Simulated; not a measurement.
## Single-point calculation, with input and output: Si$_{128}$C (charge −2) (part 1 of 2)

Si$_{128}$C (defect cell, 129 atoms in the cell, total charge −2), computed with DFT, r2SCAN, PAW, plane waves.

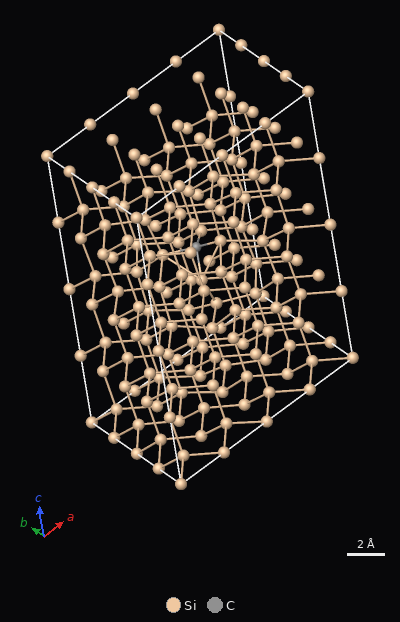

**Figure 1.** The structure (ball-and-stick view of the cell of the calculation, seen slightly off an axis).

Results in brief:

```json
{"quantity": "outcome", "value": "converged"}
{"quantity": "electrons treated", "value": "518"}
{"quantity": "free energy", "value": "−82029.1954 eV"}
{"quantity": "Fermi energy", "value": "6.943 eV"}
{"quantity": "largest force (length of the vector)", "value": "0.332 eV/Å"}
{"quantity": "hardware", "value": "1 × NVIDIA H100 80GB HBM3, 4 threads of AMD EPYC, 45 GiB of memory available, shared host"}
{"quantity": "wall time", "value": "30 s (CPU time 82 s)"}
{"quantity": "peak memory", "value": "7 GiB"}
```

Remarks:

The program warns: some starting moments were not kept; the state was not tested for a lower one. The k-point mesh is coarse for a cell of this size, so the results may not be converged.

Input file:
```yaml
crystal:
  lattice:
    - [0.000000, 10.865579, 10.865579]
    - [10.865579, 0.000000, 10.865579]
    - [10.865579, 10.865579, 0.000000]
  atoms:
    - { symbol: Si, position: [0.999940, 0.000165, 0.000709] }
    - { symbol: Si, position: [0.499604, 0.001892, 0.998384] }
    - { symbol: Si, position: [0.001659, 0.499853, 0.998363] }
    - { symbol: Si, position: [0.999200, 0.999448, 0.501308] }
    - { symbol: Si, position: [0.249976, 0.250211, 0.252722] }
    - { symbol: Si, position: [0.499474, 0.499718, 0.993838] }
    - { symbol: Si, position: [0.500963, 0.998732, 0.501377] }
    - { symbol: Si, position: [0.749779, 0.251648, 0.249826] }
    - { symbol: Si, position: [0.998482, 0.501200, 0.501363] }
    - { symbol: Si, position: [0.251413, 0.750020, 0.249822] }
    - { symbol: Si, position: [0.250286, 0.250515, 0.750684] }
    - { symbol: Si, position: [0.480999, 0.481201, 0.427443], spin: 0.333 }
    - { symbol: Si, position: [0.749946, 0.750171, 0.249988] }
    - { symbol: Si, position: [0.748964, 0.250362, 0.751022] }
    - { symbol: Si, position: [0.250150, 0.749202, 0.751019] }
    - { symbol: Si, position: [0.750627, 0.750870, 0.747880] }
    - { symbol: Si, position: [0.062414, 0.062625, 0.063745] }
    - { symbol: Si, position: [0.561788, 0.061446, 0.064499] }
    - { symbol: Si, position: [0.061231, 0.562002, 0.064491] }
    - { symbol: Si, position: [0.062290, 0.062495, 0.563296] }
    - { symbol: Si, position: [0.313100, 0.313330, 0.314641] }
    - { symbol: Si, position: [0.565190, 0.565391, 0.047316] }
    - { symbol: Si, position: [0.560339, 0.069411, 0.561395] }
    - { symbol: Si, position: [0.808738, 0.314458, 0.315504] }
    - { symbol: Si, position: [0.069152, 0.560579, 0.561388] }
    - { symbol: Si, position: [0.314240, 0.808984, 0.315479] }
    - { symbol: Si, position: [0.309056, 0.309239, 0.820970] }
    - { symbol: Si, position: [0.548713, 0.548924, 0.564843], spin: 0.333 }
    - { symbol: Si, position: [0.812445, 0.812672, 0.312845] }
    - { symbol: Si, position: [0.812232, 0.312776, 0.813108] }
    - { symbol: Si, position: [0.312572, 0.812454, 0.813110] }
    - { symbol: Si, position: [0.813339, 0.813522, 0.810438] }
    - { symbol: Si, position: [0.999718, 0.999973, 0.251177] }
    - { symbol: Si, position: [0.247544, 0.247788, 0.006642] }
    - { symbol: Si, position: [0.500029, 0.999163, 0.252012] }
    - { symbol: Si, position: [0.749969, 0.250475, 0.000718] }
    - { symbol: Si, position: [0.998931, 0.500249, 0.252001] }
    - { symbol: Si, position: [0.250232, 0.750209, 0.000720] }
    - { symbol: Si, position: [0.999832, 0.000037, 0.750830] }
    - { symbol: Si, position: [0.251168, 0.251414, 0.502101] }
    - { symbol: Si, position: [0.504657, 0.504884, 0.230588] }
    - { symbol: Si, position: [0.751122, 0.751361, 0.997434] }
    - { symbol: Si, position: [0.500302, 0.001386, 0.747746] }
    - { symbol: Si, position: [0.740672, 0.258541, 0.503322] }
    - { symbol: Si, position: [0.001170, 0.500531, 0.747744] }
    - { symbol: Si, position: [0.258317, 0.740923, 0.503292] }
    - { symbol: Si, position: [0.498456, 0.498678, 0.749458] }
    - { symbol: Si, position: [0.749351, 0.749586, 0.500127] }
    - { symbol: Si, position: [0.062125, 0.062353, 0.314309] }
    - { symbol: Si, position: [0.311899, 0.312115, 0.065795] }
    - { symbol: Si, position: [0.561980, 0.063056, 0.314068] }
    - { symbol: Si, position: [0.812774, 0.313691, 0.062435] }
    - { symbol: Si, position: [0.062828, 0.562205, 0.314051] }
    - { symbol: Si, position: [0.313477, 0.812982, 0.062437] }
    - { symbol: Si, position: [0.062693, 0.062875, 0.813108] }
    - { symbol: Si, position: [0.314476, 0.314727, 0.563386] }
    - { symbol: Si, position: [0.576134, 0.576365, 0.273265], spin: 0.333 }
    - { symbol: Si, position: [0.812412, 0.812633, 0.062611] }
    - { symbol: Si, position: [0.562443, 0.061369, 0.813129] }
    - { symbol: Si, position: [0.812625, 0.312773, 0.563467] }
    - { symbol: Si, position: [0.061229, 0.562629, 0.813103] }
    - { symbol: Si, position: [0.312562, 0.812846, 0.563460] }
    - { symbol: Si, position: [0.562296, 0.562517, 0.807969] }
    - { symbol: Si, position: [0.813266, 0.813489, 0.560919] }
    - { symbol: Si, position: [0.000105, 0.250330, 0.000884] }
    - { symbol: Si, position: [0.249972, 0.997155, 0.253946] }
    - { symbol: Si, position: [0.499600, 0.248843, 0.004411] }
    - { symbol: Si, position: [0.749686, 0.000474, 0.251016] }
    - { symbol: Si, position: [0.999888, 0.749700, 0.000778] }
    - { symbol: Si, position: [0.000189, 0.250232, 0.501550] }
    - { symbol: Si, position: [0.250851, 0.501127, 0.253568] }
    - { symbol: Si, position: [0.501070, 0.751970, 0.995267] }
    - { symbol: Si, position: [0.250409, 0.000292, 0.750799] }
    - { symbol: Si, position: [0.500892, 0.264971, 0.500090] }
    - { symbol: Si, position: [0.757189, 0.501047, 0.241720] }
    - { symbol: Si, position: [0.749582, 0.001037, 0.749403] }
    - { symbol: Si, position: [0.001243, 0.747964, 0.501079] }
    - { symbol: Si, position: [0.246439, 0.496262, 0.760644] }
    - { symbol: Si, position: [0.499158, 0.740463, 0.500380] }
    - { symbol: Si, position: [0.749749, 0.500437, 0.747913] }
    - { symbol: Si, position: [0.060600, 0.312478, 0.066277] }
    - { symbol: Si, position: [0.312482, 0.062511, 0.314173] }
    - { symbol: Si, position: [0.562406, 0.312596, 0.065417] }
    - { symbol: Si, position: [0.811879, 0.064009, 0.313434] }
    - { symbol: Si, position: [0.062627, 0.812514, 0.063372] }
    - { symbol: Si, position: [0.063390, 0.313512, 0.563156] }
    - { symbol: Si, position: [0.318659, 0.563447, 0.312746] }
    - { symbol: Si, position: [0.563867, 0.816276, 0.056612] }
    - { symbol: Si, position: [0.312912, 0.063387, 0.813249] }
    - { symbol: Si, position: [0.550583, 0.329426, 0.577073], spin: 0.333 }
    - { symbol: Si, position: [0.811408, 0.562955, 0.312841] }
    - { symbol: Si, position: [0.812108, 0.062903, 0.813055] }
    - { symbol: Si, position: [0.067503, 0.808844, 0.562185] }
    - { symbol: Si, position: [0.311527, 0.561560, 0.817735] }
    - { symbol: Si, position: [0.561838, 0.809412, 0.560322] }
    - { symbol: Si, position: [0.814439, 0.563377, 0.808537] }
    - { symbol: Si, position: [0.250119, 0.000311, 0.000882] }
    - { symbol: Si, position: [0.749487, 0.000110, 0.000767] }
    - { symbol: Si, position: [0.996911, 0.250195, 0.253960] }
    - { symbol: Si, position: [0.248627, 0.499817, 0.004392] }
    - { symbol: Si, position: [0.250026, 0.000408, 0.501540] }
    - { symbol: Si, position: [0.500896, 0.251076, 0.253589] }
    - { symbol: Si, position: [0.751768, 0.501285, 0.995238] }
    - { symbol: Si, position: [0.747719, 0.001462, 0.501093] }
    - { symbol: Si, position: [0.000242, 0.749915, 0.251023] }
    - { symbol: Si, position: [0.000076, 0.250597, 0.750813] }
    - { symbol: Si, position: [0.264674, 0.501142, 0.500084] }
    - { symbol: Si, position: [0.500828, 0.757417, 0.241737] }
    - { symbol: Si, position: [0.496071, 0.246568, 0.760710] }
    - { symbol: Si, position: [0.740247, 0.499369, 0.500370] }
    - { symbol: Si, position: [0.000859, 0.749769, 0.749408] }
    - { symbol: Si, position: [0.500227, 0.749966, 0.747923] }
    - { symbol: Si, position: [0.312230, 0.060846, 0.066269] }
    - { symbol: Si, position: [0.812285, 0.062871, 0.063358] }
    - { symbol: Si, position: [0.062275, 0.312702, 0.314182] }
    - { symbol: Si, position: [0.312350, 0.562650, 0.065399] }
    - { symbol: Si, position: [0.313280, 0.063635, 0.563146] }
    - { symbol: Si, position: [0.563210, 0.318894, 0.312762] }
    - { symbol: Si, position: [0.816042, 0.564106, 0.056592] }
    - { symbol: Si, position: [0.808603, 0.067731, 0.562183] }
    - { symbol: Si, position: [0.063772, 0.812134, 0.313420] }
    - { symbol: Si, position: [0.063155, 0.313134, 0.813250] }
    - { symbol: Si, position: [0.329206, 0.550830, 0.576986], spin: 0.333 }
    - { symbol: Si, position: [0.562731, 0.811640, 0.312856] }
    - { symbol: Si, position: [0.561324, 0.311744, 0.817756] }
    - { symbol: Si, position: [0.809169, 0.562072, 0.560311] }
    - { symbol: Si, position: [0.062694, 0.812317, 0.813067] }
    - { symbol: Si, position: [0.563135, 0.814661, 0.808568] }
    - { symbol: C, position: [0.482058, 0.482269, 0.550378], spin: 0.333 }
  symmetry: { detect: false }
kpoints:
  mp_grid: { grid: [1, 1, 1], shift: [0.25, 0.25, 0.25] }
hamiltonian:
  xc: r2scan
total_charge: -2
magnetization:
  spin_polarized: true
scf:
  occupations: { method: fermi_dirac, width: 0.01 }
output:
  forces: true
  eigenvalues: true
  populations: true
  charged_corrections: { epsilon: 11.7 }
  eigenstates: { kpoints: [[0.25, 0.25, 0.25]], e_range: [-6.0, 6.0], localisation: true }
```

Launch command:
```bash
dft run in.yaml --threads 4 --pin off --max-ram 42750MiB --runs-dir r --events-out ev --progress --plain --backend cuda --devices 0, --max-vram 37GiB
```

The program's output:
```
Pseudopotentials: kind: paw
Functional definition: r2SCAN
  parameter k0 = 0.174
  parameter k1 = 0.065
  parameter a1 = 4.9479
  exchange = r2scan_x(k0 = k0, k1 = k1, a1 = a1)
  correlation = r2scan_c
Crystal: 129 atoms, lattice volume = 2565.598 Å³
Basis set: ecut = 500 eV, 64875 PW (Γ), exchange–correlation on 480×480×480 points (64 copies of the dense FFT grid, shifted against one another)
Bands: 389, of which v1, the nominal top of the filled ones, is band 259 counted from 1 (258 counted from 0)
Symmetry: 1 space group operations
k-points: 1
Non-local potential: Si, projectors of the file, l = 0: 2, l = 1: 2, l = 2: 2
Non-local potential: C, projectors of the file, l = 0: 2, l = 1: 2, l = 2: 1
PAW form: soft (Blöchl's): semilocal exchange-correlation on the pseudo side does not see the compensation charge
PAW frozen core: Si, regenerated for the run's functional (the file was generated under x = pbe(κ = 0.804, μ = 0.2195149727645171), c = pbe(β = 0.06672455060314922))
PAW frozen core: C, regenerated for the run's functional (the file was generated under x = pbe(κ = 0.804, μ = 0.2195149727645171), c = pbe(β = 0.06672455060314922))
PAW one-centre angular grid: Si, 302 points (default); XC on 160 Gauss nodes
PAW one-centre angular grid: C, 302 points (default); XC on 239 of its mesh's 2573 points in the sphere
Initial density: superposition of atomic densities (chi_scale 0.1, normalization cell, long waves kept (reshape's long-wave potential 0.17 eV rms))
Starting moments: Σ|m| = 1.998 μB on 6 of 129 sites
Initial wavefunctions: pseudopotential atomic-orbital guess
Functional: x = r2scan, c = r2scan; τ floored in thin density (d = 2e-4 eV/Å³)
SCF iter   1: F=—  HF=-82027.680296 eV  |F-HF|=—  |Δ(HF+E_count)|=         —  Δρ=2.35e-2 (↑2.33e-2 ↓2.35e-2)  dr2=5.12e1  dr2_τ=3.18e-1  dr2_m=7.95e-2  M=0.001 μB ∫|m|=0.722 μB  β_m=0.30  ethr=3.10e-3  ⟨swp⟩=6.0  Hψ=3622  notcnv=0  defer=143
preconditioner: auto → Resta (q_TF=auto, 2.090 Å⁻¹)  ε∞=4.8  [insulator: Δε(μ)=0.151 eV  Ē_g=8.527 eV  σ=0.010 eV  W_gap=1.00  n_scr=410 (ndim 8)  ℏωp=16.7 eV  f_vac=0.000  D(μ)=0.12/eV (n_scr^D=0)  ε∞_Penn≈4.8]
spin=Collinear: Resta preconditioning applied to the charge; magnetization (m = ρ↑ − ρ↓) channel mixes plain (no charge-response kernel on spin).
SCF iter   2: F=—  HF=-82027.322292 eV  |F-HF|=—  |Δ(HF+E_count)|=   3.58e-1  Δρ=1.78e-2 (↑1.76e-2 ↓1.78e-2)  dr2=2.88e1  dr2_τ=2.26e-2  dr2_m=4.46e-2  M=0.000 μB ∫|m|=0.593 μB  β_m=0.30  ethr=3.10e-3  ⟨swp⟩=2.0  Hψ=898  notcnv=0  defer=208  κ⁻¹=1.0e0(r=1)
SCF iter   3: F=—  HF=-82028.925789 eV  |F-HF|=—  |Δ(HF+E_count)|=    1.60e0  Δρ=3.13e-3 (↑3.13e-3 ↓3.07e-3)  dr2=1.41e0  dr2_τ=5.49e-3  dr2_m=2.38e-2  M=0.000 μB ∫|m|=0.481 μB  β_m=0.30  ethr=3.10e-3  ⟨swp⟩=3.0  Hψ=1094  notcnv=0  defer=208  κ⁻¹=5.9e-3(r=2)
SCF iter   4: F=—  HF=-82029.098178 eV  |F-HF|=—  |Δ(HF+E_count)|=   1.72e-1  Δρ=1.47e-3 (↑1.47e-3 ↓1.39e-3)  dr2=1.68e-1  dr2_τ=7.30e-4  dr2_m=1.31e-2  M=0.000 μB ∫|m|=0.408 μB  β_m=0.30  ethr=2.71e-4  ⟨swp⟩=2.0  Hψ=1434  notcnv=0  defer=240  κ⁻¹=1.7e-3(r=3)
SCF iter   5: F=—  HF=-82029.145368 eV  |F-HF|=—  |Δ(HF+E_count)|=   4.72e-2  Δρ=9.56e-4 (↑9.25e-4 ↓9.56e-4)  dr2=5.25e-2  dr2_τ=2.55e-4  dr2_m=7.46e-3  M=0.000 μB ∫|m|=0.343 μB  β_m=0.30  ethr=3.25e-5  ⟨swp⟩=2.5  Hψ=1077  notcnv=0  defer=240  κ⁻¹=5.6e-4(r=4)
SCF iter   6: F=—  HF=-82029.176226 eV  |F-HF|=—  |Δ(HF+E_count)|=   3.09e-2  Δρ=5.53e-4 (↑4.98e-4 ↓5.53e-4)  dr2=9.06e-3  dr2_τ=3.60e-5  dr2_m=4.28e-3  M=0.000 μB ∫|m|=0.292 μB  β_m=0.30  ethr=1.01e-5  ⟨swp⟩=2.5  Hψ=962  notcnv=0  defer=240  κ⁻¹=5.6e-5(r=5)
SCF iter   7: F=—  HF=-82029.183872 eV  |F-HF|=—  |Δ(HF+E_count)|=   7.65e-3  Δρ=3.41e-4 (↑3.41e-4 ↓3.29e-4)  dr2=7.98e-4  dr2_τ=8.77e-6  dr2_m=2.50e-3  M=0.000 μB ∫|m|=0.250 μB  β_m=0.30  ethr=1.75e-6  ⟨swp⟩=2.0  Hψ=1076  notcnv=0  defer=240
Mixer restart at iter 7: flushing history
spin-set hold released at iteration 7 (site moments contracting): the magnetisation degrees of freedom join the quasi-Newton model from the next iteration; the mixer history was flushed
SCF iter   8: F=—  HF=-82029.192701 eV  |F-HF|=—  |Δ(HF+E_count)|=   8.83e-3  Δρ=2.60e-4 (↑2.60e-4 ↓2.54e-4)  dr2=3.59e-4  dr2_τ=3.49e-6  dr2_m=1.48e-3  M=0.000 μB ∫|m|=0.217 μB  β_m=0.30  ethr=1.54e-7  ⟨swp⟩=2.0  Hψ=1056  notcnv=0  defer=240  κ⁻¹=1.0e0(r=1)
SCF iter   9: F=—  HF=-82029.196872 eV  |F-HF|=—  |Δ(HF+E_count)|=   4.17e-3  Δρ=6.97e-5 (↑6.33e-5 ↓6.97e-5)  dr2=3.90e-5  dr2_τ=3.04e-7  dr2_m=9.99e-5  M=0.000 μB ∫|m|=0.124 μB  β_m=0.30  ethr=6.93e-8  ⟨swp⟩=3.5  Hψ=1575  notcnv=0  defer=240  κ⁻¹=6.9e-3(r=2)
SCF iter  10: F=—  HF=-82029.194985 eV  |F-HF|=—  |Δ(HF+E_count)|=   1.89e-3  Δρ=4.11e-5 (↑3.84e-5 ↓4.11e-5)  dr2=9.09e-6  dr2_τ=9.39e-8  dr2_m=3.63e-5  M=0.000 μB ∫|m|=0.094 μB  β_m=0.30  ethr=7.52e-9  ⟨swp⟩=3.0  Hψ=1814  notcnv=0  defer=240  κ⁻¹=3.3e-3(r=3)
SCF iter  11: F=—  HF=-82029.195191 eV  |F-HF|=—  |Δ(HF+E_count)|=   2.06e-4  Δρ=2.35e-5 (↑2.27e-5 ↓2.35e-5)  dr2=8.85e-7  dr2_τ=2.40e-8  dr2_m=1.25e-5  M=0.000 μB ∫|m|=0.066 μB  β_m=0.30  ethr=1.75e-9  ⟨swp⟩=4.0  Hψ=1576  notcnv=0  defer=240  κ⁻¹=5.7e-4(r=4)
SCF iter  12: F=—  HF=-82029.195286 eV  |F-HF|=—  |Δ(HF+E_count)|=   9.48e-5  Δρ=1.34e-5 (↑1.31e-5 ↓1.34e-5)  dr2=4.82e-7  dr2_τ=6.94e-9  dr2_m=4.06e-6  M=0.000 μB ∫|m|=0.044 μB  β_m=0.30  ethr=1.71e-10  ⟨swp⟩=5.0  Hψ=2094  notcnv=0  defer=240  κ⁻¹=8.7e-5(r=5)
SCF iter  13: F=—  HF=-82029.195325 eV  |F-HF|=—  |Δ(HF+E_count)|=   3.93e-5  Δρ=8.41e-6 (↑8.41e-6 ↓8.22e-6)  dr2=1.50e-7  dr2_τ=2.10e-9  dr2_m=1.60e-6  M=0.000 μB ∫|m|=0.028 μB  β_m=0.30  ethr=9.31e-11  ⟨swp⟩=5.0  Hψ=2094  notcnv=0  defer=240  κ⁻¹=2.7e-5(r=6)
SCF iter  14: F=—  HF=-82029.195337 eV  |F-HF|=—  |Δ(HF+E_count)|=   1.19e-5  Δρ=6.35e-6 (↑6.35e-6 ↓6.26e-6)  dr2=4.23e-8  dr2_τ=1.25e-9  dr2_m=9.27e-7  M=0.000 μB ∫|m|=0.021 μB  β_m=0.30  ethr=1.93e-11  ⟨swp⟩=19.5  Hψ=6699  notcnv=0  κ⁻¹=2.6e-5(r=7)
SCF iter  15: F=—  HF=-82029.195348 eV  |F-HF|=—  |Δ(HF+E_count)|=   1.07e-5  Δρ=3.31e-6 (↑3.29e-6 ↓3.31e-6)  dr2=4.46e-8  dr2_τ=3.57e-10  dr2_m=2.52e-7  M=0.000 μB ∫|m|=0.010 μB  β_m=0.30  ethr=8.16e-12  ⟨swp⟩=8.0  Hψ=3740  notcnv=0  κ⁻¹=5.7e-6(r=8)
SCF iter  16: F=—  HF=-82029.195351 eV  |F-HF|=—  |Δ(HF+E_count)|=   2.90e-6  Δρ=1.24e-6 (↑1.24e-6 ↓1.24e-6)  dr2=1.35e-8  dr2_τ=8.18e-11  dr2_m=3.37e-8  M=0.000 μB ∫|m|=0.003 μB  β_m=0.30  ethr=8.16e-12  ⟨swp⟩=8.0  Hψ=3720  notcnv=0  κ⁻¹=6.7e-7(r=8)
SCF iter  17: F=—  HF=-82029.195351 eV  |F-HF|=—  |Δ(HF+E_count)|=   2.44e-7  Δρ=5.95e-7 (↑5.73e-7 ↓5.95e-7)  dr2=2.25e-9  dr2_τ=2.15e-11  dr2_m=7.57e-9  M=0.000 μB ∫|m|=0.001 μB  β_m=0.30  ethr=2.60e-12  ⟨swp⟩=5.0  Hψ=2342  notcnv=0  κ⁻¹=4.3e-6(r=8)
SCF iter  18: F=—  HF=-82029.195351 eV  |F-HF|=—  |Δ(HF+E_count)|=   4.72e-8  Δρ=2.70e-7 (↑2.63e-7 ↓2.70e-7)  dr2=7.05e-10  dr2_τ=4.83e-12  dr2_m=1.60e-9  M=0.000 μB ∫|m|=0.000 μB  β_m=0.30  ethr=1.00e-12  ⟨swp⟩=4.0  Hψ=2340  notcnv=0  κ⁻¹=1.3e-5(r=8)
SCF iter  19: F=-82029.195351 eV  HF=-82029.195351 eV  |F-HF|=1.00e-9  |Δ(HF+E_count)|=   9.56e-9  Δρ=1.11e-7 (↑1.10e-7 ↓1.11e-7)  dr2=9.47e-11  dr2_τ=7.63e-13  dr2_m=2.79e-10  M=0.000 μB ∫|m|=0.000 μB  ethr=1.00e-12  ⟨swp⟩=3.0  Hψ=1822  notcnv=0
SCF 1 converged in 19 iterations: F = -82029.195351 eV  dr2 = 9.47e-11
  greatest PAW one-centre occupation: 0.678 electrons in one spin orbital (limit 2), on the Si atom at site 11 (counted from 0), in its partial waves of l = 0
```

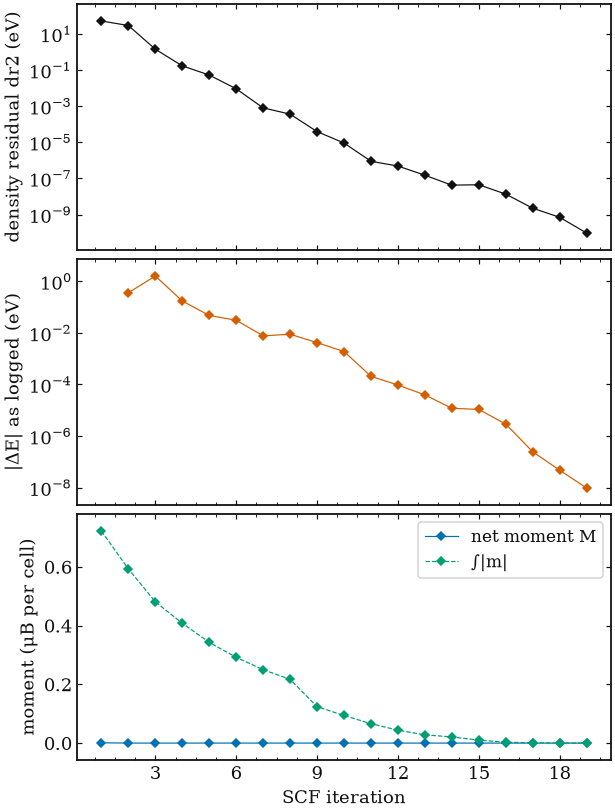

**Figure 2.** Convergence of the self-consistent field: density residual dr2, size of the energy change and magnetic moment against the SCF iteration. The residual falls almost steadily, with no more than small rises. The net moment stays at 0.0 μB per cell, and ∫|m| falls to zero.

```
WARN: the starting moments were not kept: the SCF closed with an absolute magnetisation of 1.9e-4 μB, where they sum to 1.998 μB in size (6 sites). That is at most 0.1 of that sum. Measured as dr2_m measures the in/out step, that magnetisation stands 2.4e-10 eV from none, at or under the dr2_threshold of 1.0e-7 eV: it is no larger than a step whose dr2_m would equal this threshold. The system may
this state was not tested for a lower state beside it, because the mixer in use, unlike msr1, does not test its closes by its own steps (another_mixer; see scf.mixing.algorithm and scf.lower_state_search)
NSCF: frozen V_eff on 1 k-points
SCF converged after 19 iterations
Magnetization: 0.0000 μB (259.0000 up, 259.0000 down)
Absolute magnetization: 0.0002 μB (∫|ρ↑−ρ↓|, with the PAW one-centre terms)
Spin contamination: 0.0000 ħ² per cell (⟨S²⟩ above its minimum at these occupations)
Per-site moments (μB) at R_I (Å): [(3.3269643344319464e-8, 0.970917736896236), (-3.474997841423459e-7, 0.958855103135518), (-3.4541483344973016e-7, 0.958874627786005), (6.789610205075783e-7, 0.9678207855642667), (-7.845222457278268e-8, 0.967436806213951), (-2.828528765965044e-7, 0.9578096492216622), (3.7521033774392806e-7, 0.9694641378209677), (5.415409566485437e-7, 0.9661960692359811), (3.6461454
Free energy (F): -82029.195351 eV
Harris-Foulkes:  -82029.195351 eV  (|F-HF|=1.00e-9)
Internal energy: -82029.195348 eV  (E = F + TS)
E sigma→0 (E₀):  -82029.195350 eV
Entropy (-TS):   -0.000003 eV (-0.000 meV/atom)
Fermi energy:    6.943322 eV
```
